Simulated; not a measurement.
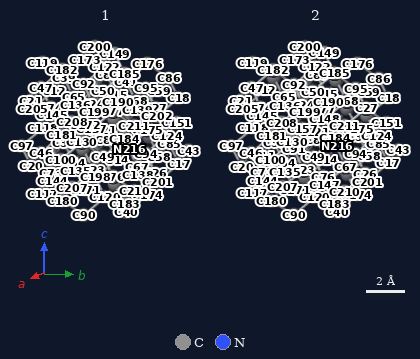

Two geometries of a defect cell of composition C215N, drawn at one scale. One is the start of a relaxation, the other its converged end. The picture is a ball-and-stick view of the atoms within 5.0 Å of the atom that moves most (axes of the cell of the calculation (origin shifted)), seen slightly off an axis.

Method: DFT, PBEsol, PAW, plane waves. (plane-wave cutoff 420 eV; k-point mesh 1 × 1 × 1; mesh shifted by (0.25, 0.25, 0.25); collinear spin; atoms relaxed in a fixed cell; force threshold 0.03 eV/Å; at most 80 steps)

Q: Which one is relaxed?

A: Structure 1 is the relaxed one. The atom that moves furthest is a C atom (0.23 Å roughly along [1 −1 1]). By element the largest moves are C 0.23 Å, N 0.22 Å. The lattice vectors keep their values. Among the contacts that change: C–N 1.563 → 2.008 Å, C–N 1.592 → 1.471 Å, C–C 1.623 → 1.538 Å, C–N 1.544 → 1.468 Å. Bond angles that change, for instance: C–C–C 112.1° → 102.7°, C–N–C 107.0° → 114.8°, C–C–C 110.1° → 102.7°. Over 11 accepted moves (14 points after the start) the energy falls by 6.577 eV per cell of the calculation. The largest force component goes from 3 to 0.017 eV/Å. The line search rejected the trial steps at points 4, 8, 11 of the run.

Run time: the PBEsol relaxation behind this (216 atoms in its input) took 42 s of wall time on one NVIDIA H100 GPU, with 11 threads of AMD EPYC 7R13. Launch command: `dft run in.yaml --threads 11 --pin off --max-ram 161500MiB --runs-dir r --events-out ev --progress --plain --backend cuda --devices 0, --max-vram 75GiB`. The host was shared, and the program was a development build.
